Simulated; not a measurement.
## Electronic structure of C4H7ClO3Ti (SMILES [CH3][Ti-]1([OH])([Cl])[O]C=CC=[O+]1) in real space

The calculation's input:

```
crystal:
  periodic: [false, false, false]
  atoms:
    - {symbol: C, position_ang: [1.183199, -1.395841, -1.389475]}
    - {symbol: Ti, position_ang: [1.073307, 0.308219, -0.216533]}
    - {symbol: O, position_ang: [2.302659, 0.237667, 1.072373]}
    - {symbol: Cl, position_ang: [2.110656, 1.582799, -1.747559]}
    - {symbol: O, position_ang: [-0.458454, 1.571268, -0.209566]}
    - {symbol: C, position_ang: [-1.648776, 1.530982, 0.225330]}
    - {symbol: C, position_ang: [-2.216133, 0.469521, 0.904715]}
    - {symbol: C, position_ang: [-1.446778, -0.653965, 1.199683]}
    - {symbol: O, position_ang: [-0.251695, -0.819961, 0.850141]}
    - {symbol: H, position_ang: [2.127694, -1.407300, -1.934444]}
    - {symbol: H, position_ang: [1.075218, -2.289442, -0.774659]}
    - {symbol: H, position_ang: [0.353855, -1.332332, -2.103532]}
    - {symbol: H, position_ang: [3.155720, 0.677023, 1.087769]}
    - {symbol: H, position_ang: [-2.248070, 2.429258, 0.043785]}
    - {symbol: H, position_ang: [-3.239571, 0.530028, 1.245089]}
    - {symbol: H, position_ang: [-1.895833, -1.460623, 1.791280]}
basis:
  gaussian: {orbitals: def2-TZVPP}
hamiltonian: {xc: pbe0, dispersion: d4}
output: {orbitals: {seedname: orbitals}}
```

Command:

```sh
dft run in.yaml --threads 4 --pin off --events-out ev --progress --plain --max-ram 66560MiB --backend cuda --devices 0, --max-vram 37GiB
```

Geometry: PBE0-D4/def2-TZVP.

The calculation used RKS PBE0-D4/def2-TZVPP.

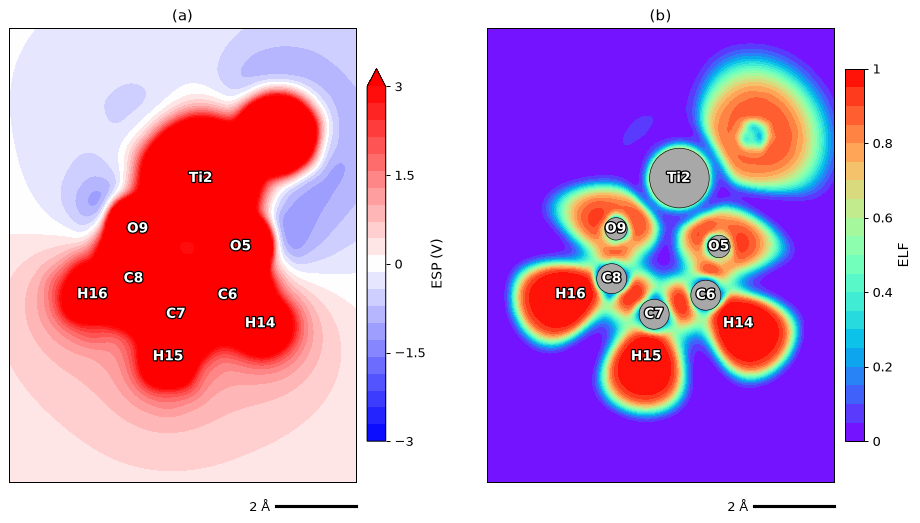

Figure 1. (a) electrostatic potential; (b) ELF on the plane of atoms C7, C6 and H14. Grey discs cover the atomic cores in the ELF map.

What do the fields say about this system?

- Atoms in the plane: Ti, O, C and H.
- C–O (1.26 Å): the ELF peaks at about 0.90 between the atoms, as expected for a short, strongly polar bond.
- C–C (1.38 Å): the ELF peaks at about 0.95 between the atoms: a covalent bond.
- Ti–O (1.99 Å): the ELF peaks at about 0.90 in the valence shell of O, 0.6 Å from its nucleus, and is about 0.20 at the midpoint.
- In this plane, outside the dense part of the molecule, the potential is most negative (−1.3 V) near O5.

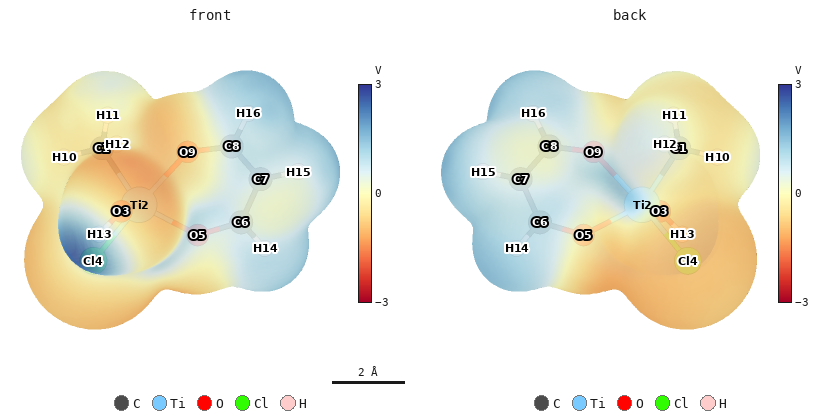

Figure 2. The molecular electrostatic potential painted on the density surface at 0.002 e/bohr³, seen from the front and from behind; red is negative and blue positive.

Where is the surface potential most negative and most positive?

The most negative region (about −1.3 V, or −30 kcal/mol for a unit charge) lies over O3, the most positive (about +2.4 V, or +55 kcal/mol for a unit charge) over H13. O3 is a likely acceptor of a hydrogen bond.

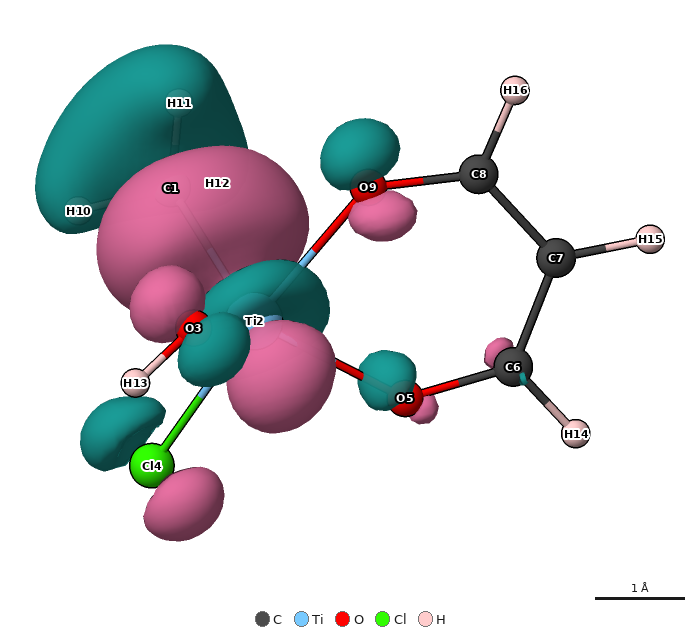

Figure 3. One frontier orbital at ±0.1 Å⁻³ᐟ² (teal and pink are the two phases), seen across its widest extent.

Which orbital is it: HOMO or LUMO?

The HOMO, at −7.65 eV. It lies mainly on C1 (about 45 %) and Ti2 (about 30 %).

Run time: the PBE0-D4/def2-TZVPP single point behind this (16 atoms in its input) took 5.5 s of wall time on one NVIDIA H100 GPU, with 4 threads of AMD EPYC 7R13. The host and GPU were shared, and the program was a development build.
